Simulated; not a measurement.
# The stack of 2H-TaSeTe under 1T-ZrS2, shifted by two thirds of the diagonal under a gate, part 2 of 3

How does the stack of 2H-TaSeTe under 1T-ZrS2, shifted by two thirds of the diagonal take up charge from its gate?

Plane-wave DFT, PBE-D3(BJ), built-in PAW.

So far. Step 2 (Relaxing the slab): The lattice constant a goes from 3.701 to 3.588 Å.

## 3. Gated layer, added electrons 0, start network

The slab is cut off from its images along the normal. A charged sheet stands for each gate, the layer takes the opposite charge, and a barrier ahead of the sheet keeps electrons from leaking to it. The uncharged case sets the zero; a dense mesh is needed because few carriers fill a small part of the zone.

The cell differs from the one that the last finished run ended in (c 50.808 → 49.686 Å).

input.yaml

```yaml
crystal:
  lattice:
    - [3.5876175417, 0.0, 0.0]
    - [-1.7938087709, 3.1069679302, 0.0]
    - [0.0, 0.0, 49.6862779538]
  atoms:
    - { symbol: Te, position: [0.3333333333, 0.6666666667, 0.4015193092] }
    - { symbol: Ta, position: [0.0, 0.0, 0.4398271001] }
    - { symbol: Se, position: [0.3333333333, 0.6666666667, 0.4714465105] }
    - { symbol: S, position: [0.3333333333, 0.6666666667, 0.5386888396] }
    - { symbol: Zr, position: [0.6666666667, 0.3333333333, 0.5686097932] }
    - { symbol: S, position: [0.0, 0.0, 0.5984806908] }
  periodic: [true, true, false]
  symmetry: { detect: true }
kpoints:
  mp_grid: { grid: [48, 48, 1] }
  band_path:
    path: [[0, 0, 0], [0.5, 0, 0], [0.33333333, 0.33333333, 0], [0, 0, 0]]
    npoints: 16
hamiltonian:
  xc: pbe
  dispersion: d3bj
scf:
  occupations: { method: fermi_dirac, width: 0.02585 }
  convergence: { dr2_threshold: 1.0e-10 }
output:
  forces: true
  eigenvalues: true
  dos: { projected: true, e_range: [-3, 3], de: 0.01 }
  write_potential: true
  write_density: true
  volumetric_format: npy
  elf: true
external_charges:
  - { charge: 0, barrier: 10, axis: 3, height: 32.236, sigma: 0.25 }
```

On the command line:

```console
dft run input.yaml --threads 4 --pin off --max-ram 12288MiB --backend cpu --events-out ev --progress --plain --runs-dir out
```

Numbers of over 12 decimals in the logs are rounded to 6 here.

What it wrote:

```text
[...]
Crystal: 6 atoms, lattice volume = 553.834 Å³
Basis set: ecut = 420 eV, 10637 PW (Γ), exchange–correlation on 48×48×720 points (8 copies of the dense FFT grid, shifted against one another)
Bands: 42, of which v1, the nominal top of the filled ones, is band 35 counted from 1 (34 counted from 0)
Symmetry: 6 space group operations
[...]
k-points: 217 of 2304 (time reversal used)
[...]
SCF iter   1: F=—  HF=-28377.532363 eV  |F-HF|=—  |Δ(HF+E_count)|=         —  Δρ=1.73e-3  dr2=1.65e-1  ethr=1.77e-3  ⟨swp⟩=14.8  Hψ=60669  notcnv=0  defer=36
[...]
SCF iter  16: F=-28377.524815 eV  HF=-28377.524815 eV  |F-HF|=8.15e-10  |Δ(HF+E_count)|=  8.99e-10  Δρ=4.86e-8  dr2=2.98e-11  ethr=1.00e-12  ⟨swp⟩=23.6  Hψ=70685  notcnv=0
SCF 1 converged in 16 iterations: F = -28377.524815 eV  dr2 = 2.98e-11
[...]
NSCF: frozen V_eff on 49 k-points
[...]
SCF converged after 16 iterations
Free energy (F): -28377.524815 eV
[...]
Internal energy: -28377.516508 eV  (E = F + TS)
E sigma→0 (E₀):  -28377.520661 eV
Entropy (-TS):   -0.008307 eV (-1.385 meV/atom)
Fermi energy:    -5.104693 eV
[...]
--- Forces (eV/Å), atoms and charges each counted from 1 ---
  atom   1  Te    -0.00000000     0.00000000     0.01584648
  atom   2  Ta     0.00000000     0.00000000    -0.01186160
  atom   3  Se     0.00000000     0.00000000    -0.00176192
  atom   4  S     -0.00000000    -0.00000000     0.00419964
  atom   5  Zr    -0.00000000    -0.00000000    -0.01481770
  atom   6  S      0.00000000     0.00000000    -0.08207505
  external charge   1     0.00000000     0.00000000     0.09047101
  max |Σ_I F_I| component, the external charges' with the atoms': 8.70e-7 eV/Å
--- Band table (eV; the first three rows and the last of 217) ---
  k-point 0: bands = [... 31 lower, -5.9857, -5.6001, -5.6001, -4.3951, -4.2924, -4.2924, -3.3865, -2.1217, ... 3 higher]
  k-point 1: bands = [... 31 lower, -6.0016, -5.6125, -5.6077, -4.3992, -4.2831, -4.2735, -3.3826, -2.1330, ... 3 higher]
  k-point 2: bands = [... 31 lower, -6.0468, -5.6485, -5.6298, -4.4119, -4.2606, -4.2195, -3.3705, -2.1632, ... 3 higher]
  k-point 216: bands = [... 31 lower, -7.8320, -7.7204, -6.5805, -4.6236, -3.4089, -3.3786, -2.8414, -2.8397, ... 3 higher]
```

Wall time 5.1 min (4 threads of Arm Neoverse V1, shared host); peak memory 3.4 GiB; 20 min of CPU time.

Numbers from this step:

```yaml
energy_at_zero_smearing: -28377.5207 eV
potential_beyond_the_upper_barrier_and_gate_less_the_barrier_from_the_fermi_level: 5.274 eV
```

Running mean over a fixed 2.6 Å (it still follows the layers) of the planar mean; beyond a gate it holds the 10 eV model barrier. Table of electron's electrostatic potential energy less the Fermi level by z:

```csv
z (Å),electron's electrostatic potential energy less the Fermi level (eV)
5,4.94
10,4.94
15,4.93
20,-1.99
25,2.14
30,-2.42
35,15.3
40,15.3
45,15.3
```

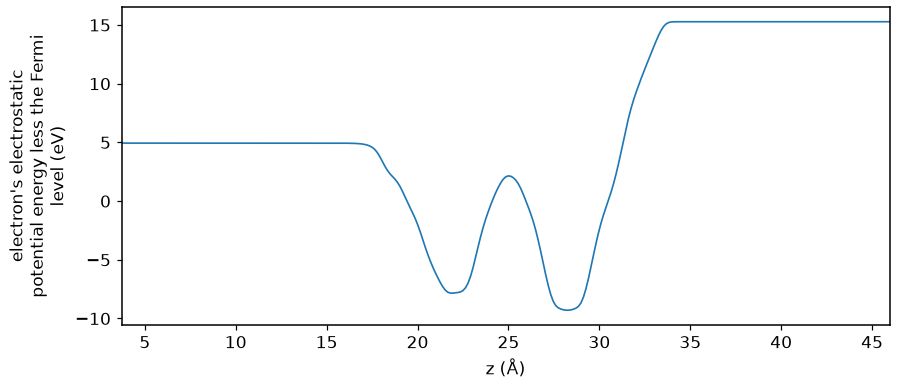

Electron's electrostatic potential energy less the Fermi level, plotted against z.

The density of states has structure finer than the step of the table below, so its rows give means over 0.25 eV, whole bins alone (the curve runs from -3 to 2 eV). Peaks (eV: height): -2.880: 7.47, -2.740: 10.4, -2.230: 11.8, -2.190: 11.1, -1.390: 22.0, -0.030: 5.40.

The density of states by energy, zero at the Fermi level; means over each step:

```csv
energy (eV),density of states (states/eV a cell)
-2.75,5.84
-2.50,4.96
-2.25,6.74
-2.00,4.69
-1.75,3.57
-1.50,4.99
-1.25,5.35
-1.00,3.05
-0.75,2.39
-0.50,0.900
-0.25,1.64
0.00,3.47
0.25,2.70
0.50,2.08
0.75,2.01
1.00,2.27
1.25,1.62
1.50,1.49
1.75,1.91
```

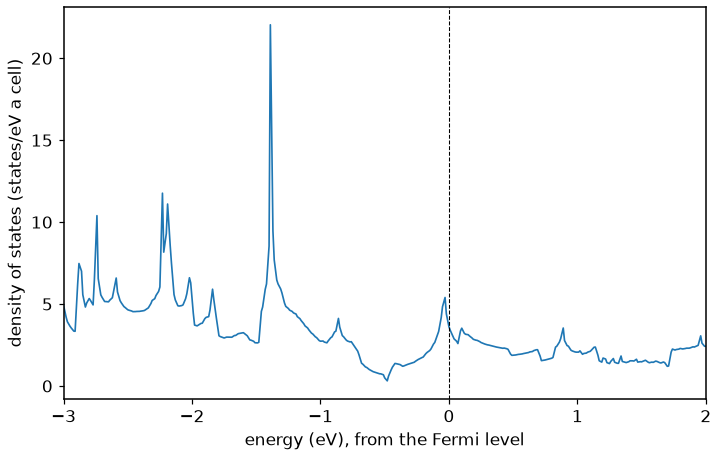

Density of states, plotted against energy.

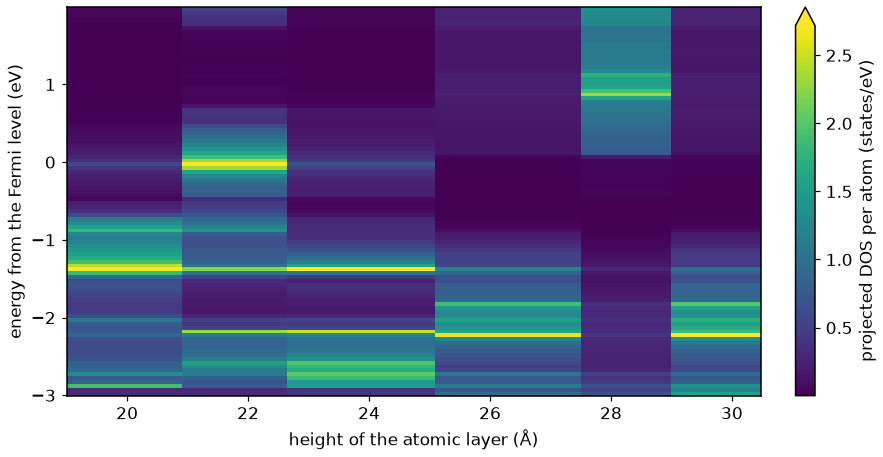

Projected DOS per atom over height of the atomic layer and energy from the Fermi level. Layers: Te Ta Se S Zr S from below.

The electronic bands at the labelled points (eV, zero at the Fermi level):

```csv
point,band 31,band 32,band 33,band 34,band 35,band 36,band 37,band 38
Γ,-0.88,-0.88,-0.50,-0.50,0.71,0.81,0.81,1.72
M,-2.24,-1.80,-1.39,-0.69,-0.42,0.08,2.64,2.72
K,-2.84,-2.73,-2.62,-1.48,0.48,1.70,1.73,2.26
Γ,-0.88,-0.88,-0.50,-0.50,0.71,0.81,0.81,1.72
```

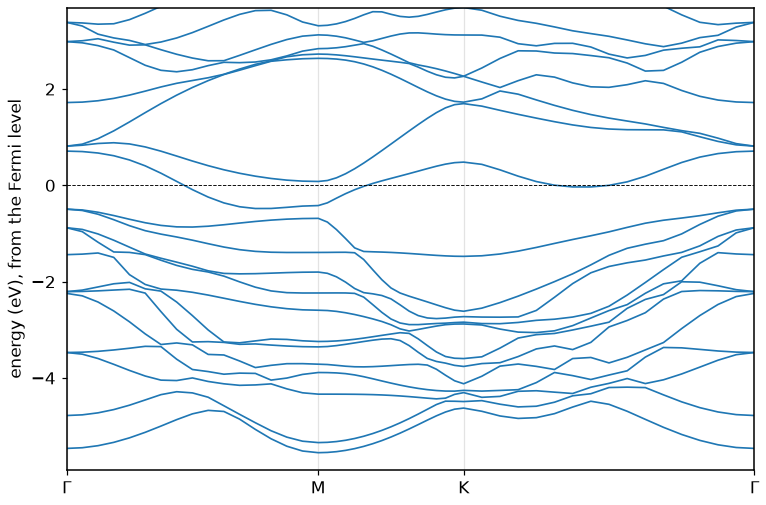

Electronic bands along the path.

Force by atom:

```csv
atom,x (eV/Å),y (eV/Å),z (eV/Å),size
Te1,0.0000,0.0000,0.0158,0.0158
Ta2,0.0000,0.0000,-0.0119,0.0119
Se3,0.0000,0.0000,-0.0018,0.0018
S4,0.0000,0.0000,0.0042,0.0042
Zr5,0.0000,0.0000,-0.0148,0.0148
S6,0.0000,0.0000,-0.0821,0.0821
```

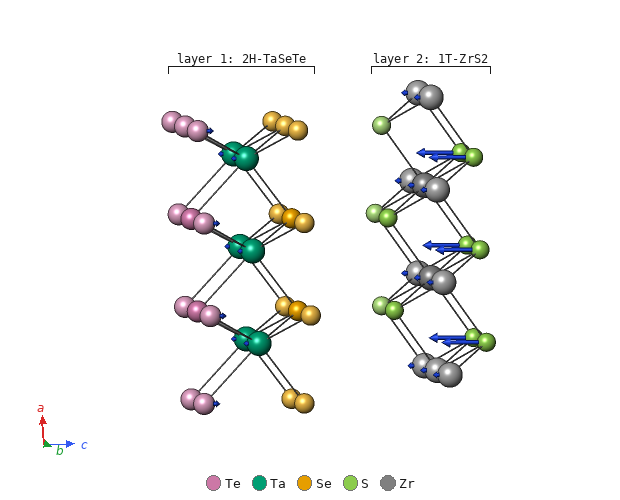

Force as arrows, the longest 0.0821 eV/Å. 2×1×1 cells are drawn. Some periodic images of atoms are drawn too.

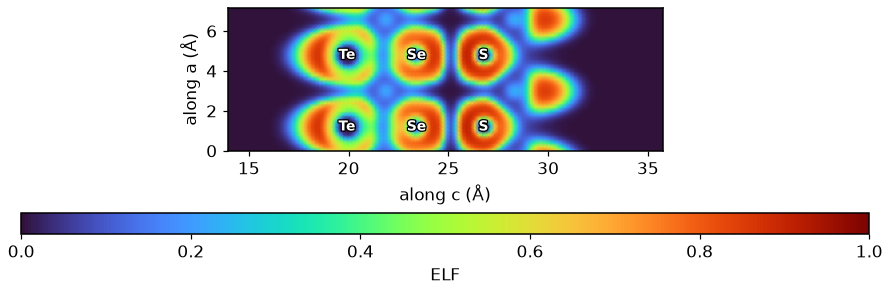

ELF in the ca plane at fractional y = 0.667, with atoms of Te and Se and S within 0.2 Å of it. It is the smooth field of the valence electrons, not physical close to the nuclei. The far vacuum is left out of the map.

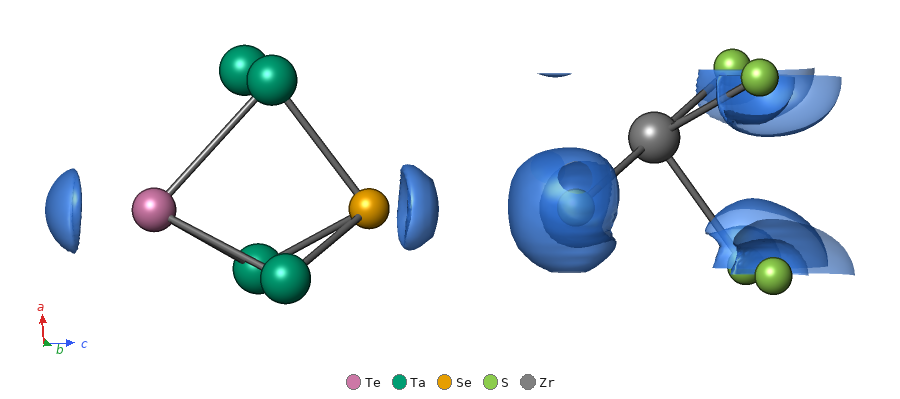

Surface of ELF = 0.83. Bonds to atoms that aren't drawn are left out.

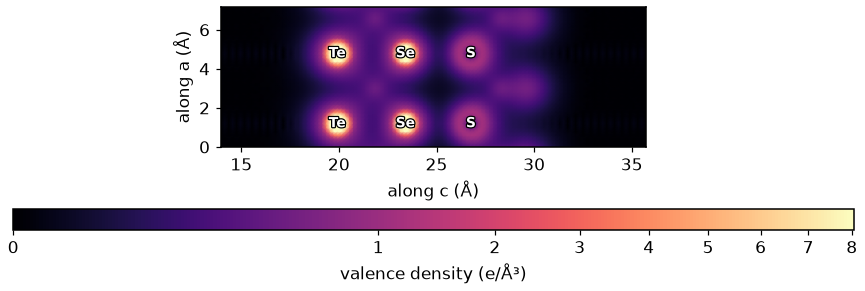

Valence density in the ca plane at fractional y = 0.667, with atoms of Te and Se and S within 0.2 Å of it. It is the smooth field of the valence electrons, not physical close to the nuclei. The colour scale is stretched toward low values. The far vacuum is left out of the map.

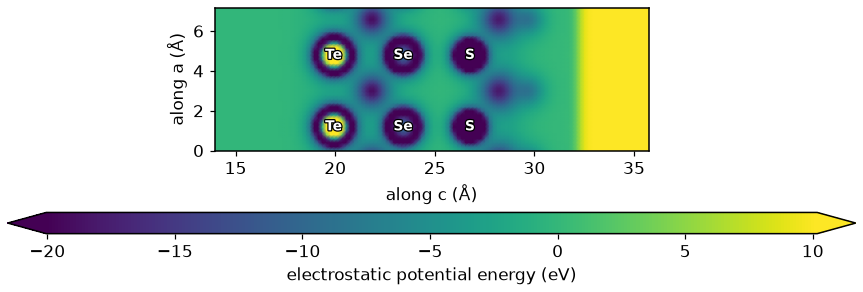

Electrostatic potential energy in the ca plane at fractional y = 0.667, with atoms of Te and Se and S within 0.2 Å of it. With pseudopotentials it is smooth inside the atoms' cores, unlike the true potential. The far vacuum is left out of the map.

There is no gap.

## 4. Gated layer, added electrons 3×10¹³ per cm², start atoms

input.yaml, the sections that differ from step 3:

```yaml
total_charge: -0.03344
kpoints:
  mp_grid: { grid: [48, 48, 1] }
output:
  forces: true
  eigenvalues: true
  write_potential: true
  write_density: true
  volumetric_format: npy
external_charges:
  - { charge: 0, barrier: 10, axis: 3, height: 32.236, sigma: 0.25 }
  - { charge: 0.03344, axis: 3, height: 33.736, sigma: 0.33 }
# crystal, hamiltonian, scf: as in step 3
```

What it wrote:

```text
[...]
Crystal: 6 atoms, lattice volume = 553.834 Å³
Basis set: ecut = 420 eV, 10637 PW (Γ), exchange–correlation on 48×48×720 points (8 copies of the dense FFT grid, shifted against one another)
Bands: 42, of which v1, the nominal top of the filled ones, is band 35 counted from 1 (34 counted from 0)
Symmetry: 6 space group operations
[...]
k-points: 217 of 2304 (time reversal used)
[...]
SCF iter   1: F=—  HF=-28378.759913 eV  |F-HF|=—  |Δ(HF+E_count)|=         —  Δρ=2.06e-2  dr2=6.80e0  ethr=3.10e-3  ⟨swp⟩=14.1  Hψ=59257  notcnv=0
[...]
SCF iter  16: F=-28377.672694 eV  HF=-28377.672694 eV  |F-HF|=6.11e-10  |Δ(HF+E_count)|=   2.00e-9  Δρ=5.12e-8  dr2=3.25e-11  ethr=1.00e-12  ⟨swp⟩=26.5  Hψ=77978  notcnv=0
SCF 1 converged in 16 iterations: F = -28377.672694 eV  dr2 = 3.25e-11
[...]
SCF converged after 16 iterations
Free energy (F): -28377.672694 eV
[...]
Internal energy: -28377.663265 eV  (E = F + TS)
E sigma→0 (E₀):  -28377.667980 eV
Entropy (-TS):   -0.009429 eV (-1.571 meV/atom)
Fermi energy:    -4.213979 eV
[...]
--- Forces (eV/Å), atoms and charges each counted from 1 ---
  atom   1  Te     0.00000000     0.00000000     0.02308462
  atom   2  Ta     0.00000000     0.00000000    -0.02071287
  atom   3  Se     0.00000000     0.00000000     0.00160766
  atom   4  S     -0.00000000    -0.00000000     0.02609379
  atom   5  Zr     0.00000000    -0.00000000    -0.13425775
  atom   6  S      0.00000000     0.00000000     0.00955513
  external charge   1     0.00000000     0.00000000     0.10370242
  external charge   2     0.00000000     0.00000000    -0.00907326
  max |Σ_I F_I| component, the external charges' with the atoms': 2.56e-7 eV/Å
--- Band table (eV; the first three rows and the last of 217) ---
  k-point 0: bands = [... 31 lower, -5.1921, -4.7095, -4.7095, -3.5254, -3.4819, -3.4819, -2.5822, -1.2331, ... 3 higher]
  k-point 1: bands = [... 31 lower, -5.2078, -4.7219, -4.7171, -3.5299, -3.4721, -3.4632, -2.5786, -1.2446, ... 3 higher]
  k-point 2: bands = [... 31 lower, -5.2527, -4.7580, -4.7391, -3.5431, -3.4487, -3.4096, -2.5674, -1.2753, ... 3 higher]
  k-point 216: bands = [... 31 lower, -6.9816, -6.9333, -5.6984, -3.7328, -2.5989, -2.4883, -2.0434, -2.0362, ... 3 higher]
```

Elapsed: 4.6 min, on 4 threads; peak memory 3.4 GiB.

This step gave:

- energy at zero smearing: -28377.6680 eV
- potential beyond the upper barrier and gate, less the barrier, from the Fermi level: 3.495 eV

Force by atom:

```
atom  x (eV/Å)  y (eV/Å)  z (eV/Å)   size
 Te1     0.000     0.000     0.023  0.023
 Ta2     0.000     0.000    -0.021  0.021
 Se3     0.000     0.000     0.002  0.002
  S4     0.000     0.000     0.026  0.026
 Zr5     0.000     0.000    -0.134  0.134
  S6     0.000     0.000     0.010  0.010
```

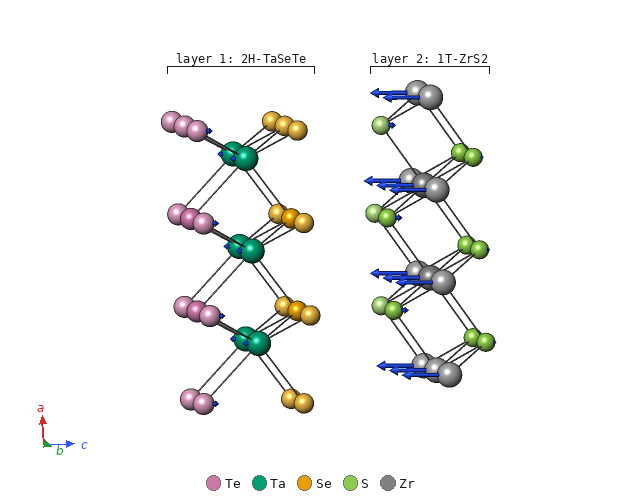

Force as arrows, the longest 0.134 eV/Å. 2×1×1 cells are drawn. Some periodic images of atoms are drawn too.

Against the uncharged case this takes +1.78 V.

## 5. Gated layer, added electrons -3×10¹³ per cm², start atoms

input.yaml, as its differences from that of step 4:

```diff
@@ -14,3 +14,3 @@
   symmetry: { detect: true }
-total_charge: -0.03344
+total_charge: 0.03344
 kpoints:
@@ -31,2 +31,2 @@
   - { charge: 0, barrier: 10, axis: 3, height: 32.236, sigma: 0.25 }
-  - { charge: 0.03344, axis: 3, height: 33.736, sigma: 0.33 }
+  - { charge: -0.03344, axis: 3, height: 33.736, sigma: 0.33 }
```

What it wrote:

```text
[...]
Crystal: 6 atoms, lattice volume = 553.834 Å³
Basis set: ecut = 420 eV, 10637 PW (Γ), exchange–correlation on 48×48×720 points (8 copies of the dense FFT grid, shifted against one another)
Bands: 42, of which v1, the nominal top of the filled ones, is band 34 counted from 1 (33 counted from 0)
Symmetry: 6 space group operations
[...]
k-points: 217 of 2304 (time reversal used)
[...]
--- Band table (eV; the first three rows and the last of 217) ---
  k-point 0: bands = [... 30 lower, -6.6809, -6.6809, -6.6143, -6.6143, -5.3562, -4.9916, -4.9916, -4.1017, ... 4 higher]
  k-point 1: bands = [... 30 lower, -6.7166, -6.6962, -6.6278, -6.6225, -5.3605, -4.9829, -4.9727, -4.0975, ... 4 higher]
  k-point 2: bands = [... 30 lower, -6.8202, -6.7405, -6.6649, -6.6458, -5.3738, -4.9619, -4.9185, -4.0845, ... 4 higher]
  k-point 216: bands = [... 30 lower, -8.6721, -8.5937, -8.4048, -7.5595, -5.6422, -4.3954, -4.1082, -3.5429, ... 4 higher]
[key lines of the parts left out:]
SCF converged after 17 iterations
Free energy (F): -28377.316642 eV
Fermi energy:    -6.121556 eV
```

Run time: 5 min. Hardware: 4 threads; peak memory 3.4 GiB.

Against the uncharged case this takes -2.03 V.

## 6. Gated layer, added electrons 8×10¹³ per cm², start atoms

input.yaml, as its differences from that of step 5:

```diff
@@ -14,3 +14,3 @@
   symmetry: { detect: true }
-total_charge: 0.03344
+total_charge: -0.089173
 kpoints:
@@ -31,2 +31,2 @@
   - { charge: 0, barrier: 10, axis: 3, height: 32.236, sigma: 0.25 }
-  - { charge: -0.03344, axis: 3, height: 33.736, sigma: 0.33 }
+  - { charge: 0.089173, axis: 3, height: 33.736, sigma: 0.33 }
```

What it wrote:

```text
[...]
Crystal: 6 atoms, lattice volume = 553.834 Å³
Basis set: ecut = 420 eV, 10637 PW (Γ), exchange–correlation on 48×48×720 points (8 copies of the dense FFT grid, shifted against one another)
Bands: 42, of which v1, the nominal top of the filled ones, is band 35 counted from 1 (34 counted from 0)
Symmetry: 6 space group operations
[...]
k-points: 217 of 2304 (time reversal used)
[...]
--- Band table (eV; the first three rows and the last of 217) ---
  k-point 0: bands = [... 31 lower, -3.8440, -3.2917, -3.2917, -2.1259, -2.1026, -2.1026, -1.2261, 0.1843, ... 3 higher]
  k-point 1: bands = [... 31 lower, -3.8595, -3.3041, -3.2993, -2.1308, -2.0925, -2.0841, -1.2228, 0.1727, ... 3 higher]
  k-point 2: bands = [... 31 lower, -3.9038, -3.3403, -3.3213, -2.1438, -2.0693, -2.0312, -1.2127, 0.1418, ... 3 higher]
  k-point 216: bands = [... 31 lower, -5.5938, -5.5806, -4.2839, -2.3148, -1.2207, -1.0705, -0.6872, -0.6733, ... 3 higher]
[key lines of the parts left out:]
SCF converged after 15 iterations
Free energy (F): -28377.798507 eV
Fermi energy:    -2.796181 eV
```

Wall time 4.5 min (4 threads); peak memory 3.4 GiB; 18 min of CPU time.

Against the uncharged case this takes +4.61 V.

(Continued in part 3 of 3.)

[Logs are printed without paths, hosts, clocks, repeated set-up lines and the standing remarks that a program may print on its own settings, such as how far it seeks lower states.]

[Hosts, paths, dates, database ids (printed as entryN), source tags and the programs' standing remarks are cut or masked in the printed files.]

[Maps of the electrostatic potential energy from the program leave out the sawtooth potential of an applied field or a dipole correction, so their vacuum need not be flat; planar profiles and work functions include it.]
